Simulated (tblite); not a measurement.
Geometry relaxation of CH8P2Si2

The run: geometry relaxation of CH8P2Si2, multiplicity 3, SMILES [SiH3]P[C]P[SiH3]. Method and program: GFN2-xTB geometry optimisation, gas phase (tblite 0.8.0).

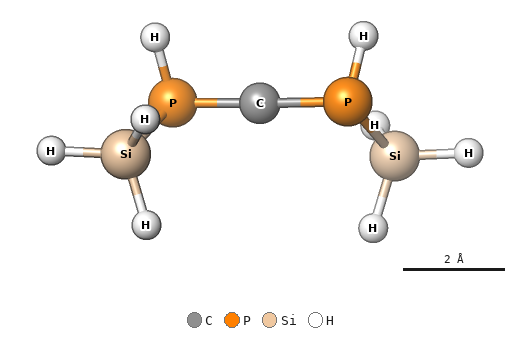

Fig. 1: The input geometry (ball-and-stick view, seen at a tilt). Bond lengths as drawn: C–P 1.82 to 1.86 Å, H–P 1.40 to 1.42 Å, H–Si 1.48 to 1.50 Å and P–Si 2.22 to 2.24 Å.

**Input file**
```
{"job": {"kind": "relax", "xc": "GFN2-xTB", "basis": "xTB"}, "charge": 0, "multiplicity": 3}
C     -0.034707    -0.083740    -0.423971
P      1.358522     1.117301    -0.686255
Si     2.959512    -0.032083     0.372467
P     -1.443976    -1.216984    -0.210683
Si    -2.868857     0.136130     0.831977
H      1.702802     0.698937    -2.003371
H      3.026665    -1.424626    -0.124229
H      2.677604    -0.035822     1.850271
H      4.261014     0.639125     0.134236
H     -2.022696    -1.111883    -1.484430
H     -2.386882     0.475443     2.185841
H     -3.038603     1.392047     0.031527
H     -4.193966    -0.540888     0.935895
```

The first line tells a small driver script what to run in tblite; the rest is the geometry in Å.

Launched with:
```bash
OMP_NUM_THREADS=1 python <driver script> task.json out
```

**Output**
```
step      E/eV     max force
  0    -395.82614    2.969
  1    -396.06844    2.352
  2    -396.26315    1.884
  3    -396.33374    0.518
  4    -396.34661    0.446
  5    -396.36956    0.517
  6    -396.39215    0.673
  7    -396.42363    0.460
  8    -396.43508    0.311
  9    -396.44527    0.284
 10    -396.45221    0.287
 11    -396.46144    0.310
 12    -396.47685    0.406
 13    -396.49771    0.443
 14    -396.52560    0.466
 15    -396.56432    0.428
 16    -396.60312    0.400
 17    -396.62282    0.312
 18    -396.63658    0.295
 19    -396.64084    0.280
 20    -396.64414    0.235
 21    -396.64907    0.142
 22    -396.65429    0.125
 23    -396.66216    0.241
 24    -396.66716    0.220
 25    -396.67057    0.190
 26    -396.67314    0.118
 27    -396.67716    0.163
 28    -396.68268    0.218
 29    -396.68866    0.267
 30    -396.69334    0.229
 31    -396.69742    0.150
 32    -396.70118    0.153
 33    -396.70517    0.162
 34    -396.70798    0.149
 35    -396.70950    0.126
 36    -396.71134    0.131
 37    -396.71505    0.180
 38    -396.72164    0.236
 39    -396.73027    0.240
 40    -396.73697    0.205
 41    -396.74126    0.155
 42    -396.74416    0.160
 43    -396.74749    0.172
 44    -396.75257    0.202
 45    -396.75866    0.194
 46    -396.76518    0.237
 47    -396.77225    0.231
 48    -396.77853    0.176
 49    -396.78223    0.124
 50    -396.78367    0.119
 51    -396.78532    0.128
 52    -396.78668    0.133
 53    -396.78917    0.085
 54    -396.79050    0.099
 55    -396.79203    0.096
 56    -396.79326    0.092
 57    -396.79501    0.132
 58    -396.79726    0.136
 59    -396.80066    0.166
 60    -396.80492    0.188
 61    -396.80971    0.163
 62    -396.81453    0.156
 63    -396.81959    0.219
 64    -396.82419    0.256
 65    -396.83125    0.390
 66    -396.83926    0.247
 67    -396.85144    0.114
 68    -396.85370    0.146
 69    -396.85887    0.160
 70    -396.86233    0.128
 71    -396.86669    0.122
 72    -396.86974    0.150
 73    -396.87166    0.133
 74    -396.87339    0.122
 75    -396.87461    0.117
 76    -396.87562    0.052
 77    -396.87656    0.063
 78    -396.87728    0.062
 79    -396.87787    0.054
 80    -396.87855    0.056
 81    -396.87943    0.063
 82    -396.88036    0.064
 83    -396.88089    0.067
 84    -396.88134    0.040
 85    -396.88151    0.027
 86    -396.88162    0.023
 87    -396.88175    0.026
 88    -396.88190    0.042
 89    -396.88205    0.045
 90    -396.88221    0.032
 91    -396.88229    0.014
 92    -396.88232    0.013
 93    -396.88234    0.013
 94    -396.88237    0.013
 95    -396.88241    0.016
 96    -396.88249    0.017
 97    -396.88257    0.018
 98    -396.88264    0.019
 99    -396.88268    0.018
100    -396.88274    0.022
101    -396.88282    0.023
102    -396.88291    0.024
103    -396.88301    0.023
104    -396.88311    0.020
105    -396.88325    0.033
106    -396.88343    0.042
107    -396.88362    0.035
108    -396.88375    0.020
109    -396.88383    0.021
110    -396.88389    0.027
111    -396.88398    0.037
112    -396.88425    0.045
113    -396.88461    0.041
114    -396.88498    0.048
115    -396.88529    0.049
116    -396.88559    0.044
117    -396.88585    0.050
118    -396.88590    0.085
119    -396.88626    0.044
120    -396.88644    0.029
121    -396.88673    0.037
122    -396.88690    0.033
123    -396.88709    0.036
124    -396.88725    0.033
125    -396.88737    0.032
126    -396.88750    0.041
127    -396.88768    0.038
128    -396.88783    0.029
129    -396.88792    0.023
130    -396.88797    0.021
131    -396.88801    0.030
132    -396.88807    0.023
133    -396.88812    0.015
134    -396.88815    0.014
135    -396.88816    0.011
136    -396.88818    0.009
137    -396.88819    0.010
138    -396.88820    0.010
139    -396.88821    0.008
```

**Trajectory as extended XYZ (Å, eV, eV/Å), 17 of the 29 frames kept, from step=0 to step=139**
```
13
Properties=species:S:1:pos:R:3:forces:R:3 step=0 energy=-395.82614
C    -0.0347   -0.0837   -0.4240    0.2220   0.1710  -0.3230
P     1.3585    1.1173   -0.6863   -2.3950  -1.7460   0.1830
Si    2.9595   -0.0321    0.3725    0.3980  -0.3730   0.5320
P    -1.4440   -1.2170   -0.2107    2.3530   1.2870  -0.1790
Si   -2.8689    0.1361    0.8320   -0.7460   0.7220   0.0230
H     1.7028    0.6989   -2.0034   -0.0320   0.0340   0.3330
H     3.0267   -1.4246   -0.1242    0.0110   0.2690   0.1230
H     2.6776   -0.0358    1.8503    0.0430   0.0500  -0.6830
H     4.2610    0.6391    0.1342   -0.3010  -0.1070   0.0160
H    -2.0227   -1.1119   -1.4844   -0.0170   0.1240  -0.0260
H    -2.3869    0.4754    2.1858    0.0130  -0.1410  -0.2840
H    -3.0386    1.3920    0.0315    0.0320  -0.4310   0.3370
H    -4.1940   -0.5409    0.9359    0.4180   0.1410  -0.0520
13
Properties=species:S:1:pos:R:3:forces:R:3 step=10 energy=-396.45221
C    -0.0492   -0.1128   -0.6473    0.0850   0.0550  -0.0400
P     1.2346    1.0117   -0.6021   -0.1400  -0.1980  -0.0220
Si    2.9647   -0.0729    0.3821   -0.0150  -0.0110  -0.0040
P    -1.3239   -1.1284   -0.1518    0.0400   0.1380  -0.1430
Si   -2.8875    0.1949    0.8193    0.0710  -0.0150   0.0620
H     1.6562    0.6907   -1.8989    0.1010   0.2280  -0.0220
H     3.0533   -1.4447   -0.1041    0.0470  -0.0840   0.0130
H     2.6565   -0.0252    1.8053   -0.0070  -0.0350   0.1190
H     4.1997    0.6586    0.1041   -0.0340   0.0260  -0.0490
H    -1.9417   -1.0724   -1.4118   -0.1010  -0.2490   0.1000
H    -2.3642    0.4563    2.1572    0.0050   0.0560   0.0460
H    -3.0691    1.4209    0.0561   -0.0520   0.1300  -0.0150
H    -4.1330   -0.5638    0.9010    0.0010  -0.0400  -0.0440
13
Properties=species:S:1:pos:R:3:forces:R:3 step=20 energy=-396.64414
C    -0.0763   -0.1766   -1.0787   -0.0530   0.0410   0.1890
P     1.1930    0.8520   -0.5515   -0.2250  -0.0410  -0.0050
Si    2.9386   -0.1873    0.4214   -0.0510   0.1250  -0.1750
P    -1.2824   -0.9799   -0.1545    0.1590   0.0050  -0.1710
Si   -2.8504    0.3216    0.8136    0.0940  -0.1950  -0.0910
H     1.7606    1.1194   -1.7929   -0.0390   0.0740  -0.0090
H     3.1765   -1.5549   -0.0060    0.0360  -0.1860  -0.0260
H     2.6610   -0.0979    1.8494    0.0130  -0.0310   0.0860
H     4.0268    0.6929    0.0073    0.1420  -0.0110   0.0720
H    -2.0397   -1.4871   -1.2154    0.1130  -0.0360   0.1140
H    -2.3498    0.5399    2.1674    0.0040   0.0390   0.0410
H    -3.1832    1.5727    0.1598   -0.0360   0.2070  -0.1030
H    -3.9783   -0.6019    0.7895   -0.1550   0.0080   0.0780
13
Properties=species:S:1:pos:R:3:forces:R:3 step=25 energy=-396.67057
C    -0.0938   -0.1645   -1.0957    0.0110   0.0130   0.0140
P     1.1593    0.8660   -0.5495    0.1060  -0.0280   0.1230
Si    2.9302   -0.1876    0.3868    0.0300  -0.0540   0.0480
P    -1.2566   -0.9978   -0.1545   -0.0120   0.1080   0.1560
Si   -2.8452    0.3116    0.7810   -0.0520   0.0550   0.0110
H     1.7395    1.1832   -1.7736   -0.0800   0.0680  -0.0550
H     3.1893   -1.5803    0.0078   -0.0440   0.0770  -0.0590
H     2.6805   -0.1202    1.8298   -0.0350  -0.0070  -0.0430
H     4.0582    0.6769    0.0381    0.0160  -0.0350  -0.0180
H    -2.0115   -1.5463   -1.1800    0.0090  -0.1230  -0.1000
H    -2.3634    0.5541    2.1412    0.0480   0.0050   0.0000
H    -3.1858    1.5968    0.1612    0.0530  -0.1000  -0.0620
H    -4.0042   -0.5790    0.8166   -0.0500   0.0200  -0.0160
13
Properties=species:S:1:pos:R:3:forces:R:3 step=35 energy=-396.70950
C    -0.1042   -0.1309   -1.0507    0.0170  -0.0150   0.0390
P     1.1602    0.8794   -0.4952    0.0130   0.0490   0.0800
Si    2.9590   -0.2052    0.3628   -0.0490   0.0160  -0.0260
P    -1.2457   -0.9836   -0.1028    0.0560  -0.0620   0.0950
Si   -2.8837    0.3115    0.7643    0.0380  -0.0100  -0.0210
H     1.6171    1.3201   -1.7336    0.0630   0.0150   0.0130
H     3.1647   -1.5892   -0.0692   -0.0230   0.0380  -0.0430
H     2.6671   -0.1615    1.7991    0.0220  -0.0340  -0.0310
H     4.1311    0.6185    0.0578   -0.0580  -0.0230  -0.0280
H    -1.8842   -1.6782   -1.1246   -0.0590  -0.0010   0.0030
H    -2.3486    0.5816    2.1016   -0.0450   0.0310  -0.0090
H    -3.1475    1.5651    0.0598   -0.0060  -0.0070  -0.0460
H    -4.0889   -0.5145    0.8401    0.0310   0.0030  -0.0260
13
Properties=species:S:1:pos:R:3:forces:R:3 step=45 energy=-396.75866
C    -0.0728   -0.1227   -0.8783    0.0080   0.0860  -0.0120
P     1.1163    0.9824   -0.3223    0.1100  -0.1510  -0.0540
Si    2.9334   -0.2239    0.2956   -0.0250  -0.0440  -0.0100
P    -1.1726   -1.0296    0.0745    0.1600  -0.0610   0.0470
Si   -2.8651    0.3036    0.6951   -0.0730   0.1500   0.0230
H     1.5345    1.5014   -1.5525   -0.0600  -0.0420   0.0550
H     3.0394   -1.5572   -0.3192   -0.0570   0.1610   0.0500
H     2.6982   -0.3187    1.7404    0.0960  -0.0630  -0.0460
H     4.1327    0.5555   -0.0141   -0.0410   0.0160   0.0130
H    -1.7448   -1.7982   -0.9318   -0.0360  -0.0270  -0.0530
H    -2.4343    0.7232    2.0261   -0.0020   0.0750   0.0550
H    -3.0646    1.4489   -0.1871    0.0210   0.0630  -0.0530
H    -4.1038   -0.4519    0.7828   -0.1000  -0.1640  -0.0140
13
Properties=species:S:1:pos:R:3:forces:R:3 step=50 energy=-396.78367
C    -0.0526   -0.1017   -0.7570   -0.0910  -0.0150   0.0250
P     1.1080    1.0184   -0.1730    0.0090  -0.0300  -0.0720
Si    2.9255   -0.2406    0.2428    0.0100  -0.0290   0.0650
P    -1.1138   -1.0352    0.2149   -0.1050   0.0260   0.0480
Si   -2.8747    0.3186    0.6517    0.0440   0.0080  -0.0520
H     1.4536    1.6052   -1.3902    0.0090   0.0160   0.0090
H     2.8902   -1.4953   -0.5070    0.0520   0.0100  -0.0300
H     2.7871   -0.4979    1.6773    0.0800  -0.0220   0.0000
H     4.1104    0.5499   -0.0730    0.0500   0.0100  -0.0010
H    -1.6454   -1.8779   -0.7646    0.0310   0.0570   0.0110
H    -2.5333    0.8958    1.9554   -0.0510  -0.0090  -0.0540
H    -2.9606    1.3545   -0.3812   -0.0670  -0.0250   0.0530
H    -4.0978   -0.4809    0.7131    0.0280   0.0020  -0.0010
13
Properties=species:S:1:pos:R:3:forces:R:3 step=60 energy=-396.80492
C    -0.0719   -0.0773   -0.6320    0.0250  -0.0270   0.0080
P     1.1290    1.0150   -0.0922    0.1370   0.0570  -0.1100
Si    2.9691   -0.2666    0.2220    0.0120   0.0900   0.0410
P    -1.1427   -1.0130    0.3215   -0.0260  -0.0020  -0.0160
Si   -2.9226    0.3390    0.6130    0.0050  -0.0990   0.0650
H     1.4133    1.5998   -1.3373    0.0390  -0.0430   0.1790
H     2.9028   -1.4367   -0.6480    0.0450  -0.0750   0.0140
H     2.9525   -0.6121    1.6484   -0.0390  -0.0220  -0.1170
H     4.1454    0.5419   -0.0826    0.0390   0.0440  -0.0320
H    -1.6044   -1.8496   -0.6951   -0.0550  -0.0230   0.0460
H    -2.6587    0.9906    1.8949   -0.0170   0.0360  -0.0120
H    -3.0126    1.2947   -0.4812   -0.0610   0.1050  -0.0710
H    -4.1026   -0.5128    0.6779   -0.1040  -0.0420   0.0070
13
Properties=species:S:1:pos:R:3:forces:R:3 step=70 energy=-396.86233
C    -0.0314   -0.0765   -0.4380    0.0110   0.0200  -0.0290
P     1.2461    0.9300    0.0938    0.0980  -0.0020  -0.0210
Si    3.1455   -0.3112    0.1195   -0.0590  -0.0350   0.1080
P    -1.2252   -0.8743    0.4871   -0.0720  -0.0120   0.1050
Si   -3.1123    0.3775    0.5223    0.0620   0.0280   0.0750
H     1.4677    1.6062   -1.1101    0.0400   0.0180   0.0170
H     3.1326   -1.3988   -0.8591   -0.0160  -0.0060  -0.0160
H     3.2318   -0.8440    1.4853   -0.0190   0.0330  -0.1080
H     4.2518    0.6011   -0.1592    0.0030   0.0460  -0.0060
H    -1.6177   -1.8265   -0.4527   -0.0290  -0.0280  -0.0490
H    -2.9660    1.1754    1.7460   -0.0450  -0.0420  -0.0950
H    -3.3224    1.2437   -0.6388    0.0500  -0.0060  -0.0180
H    -4.2039   -0.5895    0.6131   -0.0230  -0.0140   0.0360
13
Properties=species:S:1:pos:R:3:forces:R:3 step=80 energy=-396.87855
C    -0.0093   -0.0508   -0.2241   -0.0220   0.0350   0.0040
P     1.2958    0.9298    0.2901    0.0190   0.0120   0.0190
Si    3.1524   -0.3334    0.0308   -0.0040  -0.0120  -0.0390
P    -1.2257   -0.8347    0.6889   -0.0150  -0.0280  -0.0020
Si   -3.1286    0.3681    0.4503   -0.0440   0.0240  -0.0220
H     1.4520    1.6848   -0.8772    0.0110   0.0240  -0.0130
H     3.0179   -1.2851   -1.0742    0.0170   0.0180  -0.0070
H     3.3407   -1.0460    1.2910   -0.0080  -0.0100   0.0400
H     4.2394    0.6112   -0.2230    0.0090  -0.0020  -0.0040
H    -1.5375   -1.8366   -0.2379   -0.0410  -0.0050   0.0260
H    -3.1629    1.3344    1.5471    0.0550  -0.0080   0.0090
H    -3.2176    1.0680   -0.8338    0.0180  -0.0290   0.0000
H    -4.2201   -0.5967    0.5812    0.0060  -0.0190  -0.0100
13
Properties=species:S:1:pos:R:3:forces:R:3 step=90 energy=-396.88221
C    -0.0272   -0.0171   -0.1694    0.0030  -0.0110  -0.0020
P     1.3038    0.9319    0.3407    0.0120  -0.0060   0.0170
Si    3.1440   -0.3417    0.0015   -0.0280   0.0160  -0.0040
P    -1.2299   -0.8240    0.7456    0.0110   0.0050  -0.0010
Si   -3.1290    0.3614    0.4279   -0.0040   0.0080  -0.0090
H     1.4446    1.7251   -0.8042   -0.0040   0.0010  -0.0120
H     2.9939   -1.2499   -1.1366    0.0010  -0.0030  -0.0060
H     3.3385   -1.0906    1.2409   -0.0030  -0.0120   0.0080
H     4.2372    0.5987   -0.2396    0.0090   0.0080   0.0050
H    -1.5295   -1.8469   -0.1632    0.0010   0.0000  -0.0030
H    -3.1577    1.3648    1.4910    0.0100   0.0020  -0.0080
H    -3.1679    0.9994   -0.8903   -0.0090  -0.0090   0.0140
H    -4.2245   -0.5981    0.5650    0.0000   0.0020   0.0020
13
Properties=species:S:1:pos:R:3:forces:R:3 step=95 energy=-396.88241
C    -0.0236   -0.0189   -0.1679    0.0050  -0.0030   0.0000
P     1.3037    0.9358    0.3425   -0.0060   0.0040  -0.0140
Si    3.1401   -0.3390    0.0007    0.0120  -0.0050   0.0010
P    -1.2271   -0.8261    0.7447   -0.0100   0.0030   0.0070
Si   -3.1272    0.3608    0.4284    0.0050  -0.0040   0.0050
H     1.4392    1.7257   -0.8064    0.0030  -0.0010   0.0060
H     2.9906   -1.2492   -1.1371    0.0010   0.0130   0.0020
H     3.3314   -1.0915    1.2396   -0.0050  -0.0040  -0.0030
H     4.2394    0.5972   -0.2359   -0.0110  -0.0040   0.0040
H    -1.5250   -1.8488   -0.1649    0.0000   0.0000  -0.0030
H    -3.1495    1.3658    1.4903    0.0070  -0.0010  -0.0100
H    -3.1689    0.9950   -0.8902   -0.0040   0.0050  -0.0050
H    -4.2267   -0.5940    0.5655    0.0040  -0.0030   0.0090
13
Properties=species:S:1:pos:R:3:forces:R:3 step=105 energy=-396.88325
C    -0.0131   -0.0209   -0.1234   -0.0050   0.0040  -0.0140
P     1.3116    0.9393    0.3834   -0.0210  -0.0010  -0.0050
Si    3.1319   -0.3404   -0.0143    0.0110   0.0180  -0.0130
P    -1.2272   -0.8194    0.7817   -0.0020   0.0160   0.0290
Si   -3.1218    0.3583    0.4075    0.0060  -0.0180   0.0090
H     1.4259    1.7450   -0.7577    0.0140  -0.0070   0.0060
H     2.9674   -1.1900   -1.1949    0.0000  -0.0040  -0.0090
H     3.3160   -1.1559    1.1842   -0.0010  -0.0010   0.0070
H     4.2358    0.5978   -0.2161    0.0070  -0.0050   0.0130
H    -1.5039   -1.8589   -0.1137   -0.0100  -0.0130  -0.0210
H    -3.1358    1.4123    1.4196   -0.0010   0.0060   0.0080
H    -3.1706    0.9361   -0.9359    0.0040   0.0030  -0.0230
H    -4.2199   -0.5903    0.5891   -0.0030   0.0010   0.0130
13
Properties=species:S:1:pos:R:3:forces:R:3 step=115 energy=-396.88529
C    -0.0131   -0.0374   -0.1359    0.0020   0.0200  -0.0020
P     1.3003    0.9333    0.3832   -0.0030   0.0250  -0.0200
Si    3.1288   -0.3296   -0.0149    0.0430   0.0110   0.0020
P    -1.2289   -0.8261    0.7770   -0.0060   0.0150  -0.0110
Si   -3.1202    0.3588    0.4044    0.0030  -0.0160   0.0160
H     1.4329    1.7430   -0.7542   -0.0240  -0.0090   0.0150
H     3.0048   -1.0894   -1.2591    0.0050  -0.0200  -0.0160
H     3.2579   -1.2203    1.1342   -0.0110  -0.0410   0.0260
H     4.2593    0.5946   -0.0941   -0.0060   0.0200  -0.0060
H    -1.5082   -1.8720   -0.1110   -0.0140  -0.0010  -0.0070
H    -3.0652    1.4766    1.3467   -0.0110  -0.0160  -0.0210
H    -3.2373    0.8464   -0.9724    0.0170  -0.0070   0.0150
H    -4.2147   -0.5649    0.7053    0.0040   0.0190   0.0090
13
Properties=species:S:1:pos:R:3:forces:R:3 step=120 energy=-396.88644
C    -0.0155   -0.0381   -0.1533   -0.0050   0.0180   0.0030
P     1.2969    0.9319    0.3711    0.0130  -0.0120   0.0120
Si    3.1361   -0.3270   -0.0108   -0.0090  -0.0110   0.0000
P    -1.2283   -0.8282    0.7641    0.0220  -0.0100   0.0060
Si   -3.1221    0.3546    0.4138    0.0120  -0.0030  -0.0140
H     1.4348    1.7426   -0.7623   -0.0210   0.0040  -0.0150
H     3.0251   -1.0700   -1.2689    0.0230   0.0050   0.0170
H     3.2387   -1.2379    1.1274   -0.0060  -0.0130  -0.0030
H     4.2668    0.6000   -0.0543   -0.0140   0.0060  -0.0090
H    -1.5188   -1.8720   -0.1233   -0.0020   0.0090  -0.0070
H    -3.0500    1.4908    1.3293   -0.0050   0.0090   0.0140
H    -3.2473    0.8186   -0.9689   -0.0010   0.0010  -0.0150
H    -4.2198   -0.5524    0.7453   -0.0040  -0.0010   0.0120
13
Properties=species:S:1:pos:R:3:forces:R:3 step=130 energy=-396.88797
C    -0.0214   -0.0404   -0.1757    0.0040   0.0070   0.0030
P     1.2882    0.9318    0.3510   -0.0010   0.0000  -0.0050
Si    3.1361   -0.3228    0.0004    0.0120   0.0000  -0.0060
P    -1.2251   -0.8414    0.7444    0.0110   0.0000   0.0030
Si   -3.1165    0.3516    0.4223   -0.0090   0.0090   0.0040
H     1.4237    1.7397   -0.7859   -0.0010  -0.0110   0.0090
H     3.1036   -0.9962   -1.2997    0.0010  -0.0090  -0.0010
H     3.1749   -1.2998    1.0874   -0.0070   0.0090  -0.0060
H     4.2676    0.6028    0.0612   -0.0150   0.0000   0.0070
H    -1.5294   -1.8700   -0.1551    0.0050  -0.0070  -0.0060
H    -2.9892    1.5340    1.2709    0.0060   0.0150   0.0010
H    -3.3068    0.7353   -0.9779    0.0040   0.0050  -0.0060
H    -4.2093   -0.5117    0.8658   -0.0090  -0.0180   0.0030
13
Properties=species:S:1:pos:R:3:forces:R:3 step=139 energy=-396.88821
C    -0.0241   -0.0404   -0.1850    0.0010   0.0020   0.0010
P     1.2860    0.9299    0.3424   -0.0040   0.0060  -0.0030
Si    3.1365   -0.3223    0.0018    0.0020   0.0000   0.0010
P    -1.2247   -0.8453    0.7352    0.0030   0.0010   0.0010
Si   -3.1173    0.3522    0.4281    0.0070  -0.0020  -0.0020
H     1.4237    1.7354   -0.7951    0.0000  -0.0020   0.0040
H     3.1247   -0.9885   -1.3022    0.0010  -0.0050  -0.0050
H     3.1576   -1.3061    1.0824    0.0000  -0.0010   0.0020
H     4.2622    0.6071    0.0901   -0.0020   0.0010   0.0010
H    -1.5306   -1.8701   -0.1684   -0.0010  -0.0020  -0.0010
H    -2.9726    1.5442    1.2609   -0.0010   0.0040   0.0040
H    -3.3205    0.7250   -0.9734   -0.0020   0.0000  -0.0030
H    -4.2045   -0.5081    0.8924   -0.0040  -0.0030   0.0010
```

**Results in brief**

```tsv
quantity	value
outcome	converged
total energy	−396.8882 eV
hardware	1 CPU thread, shared host
wall time	4.3 s
peak memory	0.18 GiB
```

Hardware: one thread of Arm Neoverse V2. The machine was shared with other jobs.
